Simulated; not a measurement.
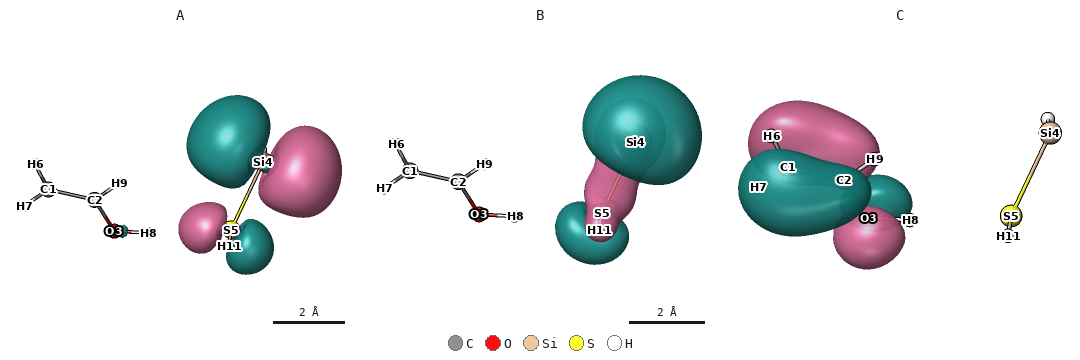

C₂H₆OSSi. Three frontier orbitals at ±0.1 Å⁻³ᐟ² (teal and pink are the two phases), in no order.

At this geometry the atoms fall into two loosely joined parts.

These are results of RKS B3LYP/def2-SVP, not measurements.

Input

```
crystal:
  periodic: [false, false, false]
  atoms:
    - { symbol: C, position_ang: [0.3736, 0.2121, 1.8696] }
    - { symbol: C, position_ang: [0.4049, 0.2913, 0.5205] }
    - { symbol: O, position_ang: [1.1099, 1.3359, -0.0601] }
    - { symbol: Si, position_ang: [-0.3395, -0.9647, -0.5886] }
    - { symbol: S, position_ang: [-0.4313, -0.0929, -2.5613] }
    - { symbol: H, position_ang: [-0.2227, -0.4935, 2.3961] }
    - { symbol: H, position_ang: [0.8471, 1.0201, 2.4595] }
    - { symbol: H, position_ang: [1.1588, 1.2669, -1.0268] }
    - { symbol: H, position_ang: [-0.63424, -0.00454, 0.66459] }
    - { symbol: H, position_ang: [0.3813, -2.2263, -0.6074] }
    - { symbol: H, position_ang: [-1.408, 0.8075, -2.2594] }
basis:
  gaussian: { orbitals: def2-SVP }
hamiltonian:
  xc: b3lyp
relax:
  f_tol: 0.02
  max_steps: 50
output:
  orbitals: {}
```

Run with:

```sh
dft run input.yaml --threads 2 --pin off --max-ram 3072MiB --backend cpu --events-out ev --progress --plain --runs-dir out
```

The fields are those of the relaxed geometry.

Q: Order the three orbitals by energy and name them.

A: B is the HOMO−1 (−7.12 eV). Its weight (Hirshfeld) is mainly on Si4 (about 70 %), S5 (about 15 %) and H10 (about 10 %). C is the HOMO (−6.00 eV). It lies mainly on C1 (about 40 %), C2 (about 25 %) and O3 (about 25 %). A is the LUMO (−3.12 eV). It lies mainly on Si4 (about 80 %) and S5 (about 15 %).

Q: What is the HOMO–LUMO gap?

A: 2.88 eV between the orbital energies.

Cost: the B3LYP/def2-SVP relaxation behind this (11 atoms in its input) took 82 s on 2 threads of Arm Neoverse V2, with a peak memory of 0.24 GiB. The host was shared, and the program was a development build.
